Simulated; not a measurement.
# Where K sits on Os(0001)

K atoms on one face of an Os(0001) slab of four planes, one for every four atoms of the outermost plane. The atoms were relaxed with r²SCAN. Deeper planes are drawn paler.

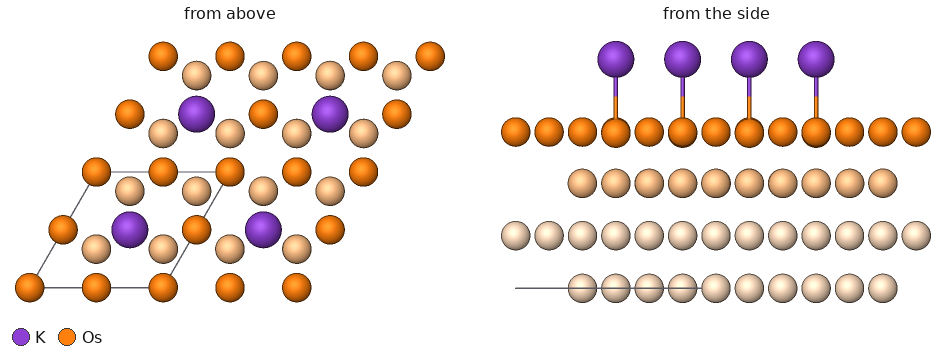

Each K sits on top of one atom, 2.99 Å above the outermost plane of Os, with K–Os distances of 3.03 Å. Whether another site would be lower in energy isn't told by this run.

The run (relaxation of atoms and DOS, r2SCAN, KOs16, 17 atoms, k-mesh 7×7×1, cutoff 500 eV) took 11 min on 4 threads of Arm Neoverse V1, shared host.
